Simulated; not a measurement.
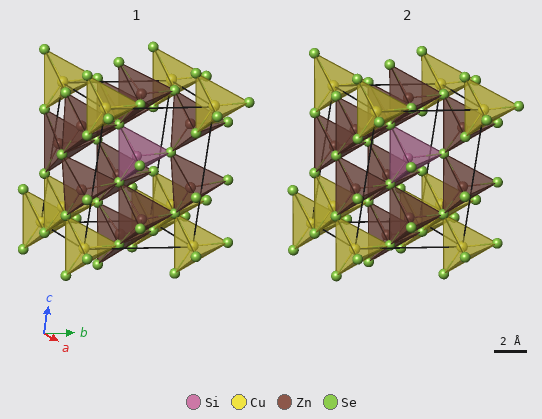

Two geometries of a crystal of Zn$_{7}$Cu$_{2}$SiSe$_{10}$ (a generated structure, set up in P1) (coarse preliminary run), drawn at one scale. One is the start of a relaxation, the other its converged end. Style: polyhedral. Shown: the cell of the calculation, slightly off an axis.

Computed with DFT PBE, scalar-relativistic, plane waves, PAW. Set-up: plane-wave cutoff 420 eV; k-point mesh 2 × 2 × 2; occupations gaussian; smearing width 0.1 eV; mesh shifted by (0.5, 0.5, 0.5); no spin polarisation; cell and atoms relaxed; force threshold 0.04 eV/Å; at most 50 steps.

Q: Which of the two is the end point?

A: Structure 1 is the relaxed one. Case: elements placed on the zinc blende lattice with like neighbours. After 5 accepted moves (6 points after the start) the energy has fallen by 64.4 meV per atom. Largest force component: 1.2 eV/Å at the start, 0.033 eV/Å at the end. The pressure goes from 3.19 to 0.00 GPa. At 1 point the geometry stayed and the basis and grid were re-selected for the new cell (energy shift of 0.4 meV per atom at most each time). A Zn atom moves most relative to the cell: 0.29 Å along [−1 −2 0]. Largest moves by element: Zn 0.29 Å, Se 0.20 Å, Cu 0.10 Å, Si 0.10 Å. Cell: a 6.870 → 6.970 Å (+1.4 %), b 6.870 → 6.965 Å (+1.4 %), c 10.494 → 10.713 Å (+2.1 %), α 83.7° → 84.1°, β 70.9° → 71.0°, γ 70.5° → 71.5°. Volume +5.7 %. Near-neighbour distances that change, for instance: Se–Zn 2.408 → 2.772 Å, Se–Zn 2.475 → 2.791 Å, Se–Zn 2.362 → 2.647 Å, Se–Zn 2.402 → 2.628 Å. Bond angles that change, for instance: Se–Zn–Se 108.7° → 126.3°, Se–Zn–Se 108.7° → 120.2°, Se–Zn–Se 110.2° → 120.6°. The space group, which depends on the tolerance, stays P1 (No. 1).

The PBE cell relaxation behind this (20 atoms in its input) took 2.7 min on 4 threads of Arm Neoverse V1, with a peak memory of 1.8 GiB. The command was `dft run input.yaml --threads 4 --pin off --max-ram 9216MiB --backend cpu --events-out ev --progress --plain --runs-dir out`. The host was shared with other jobs. The program was a development build.
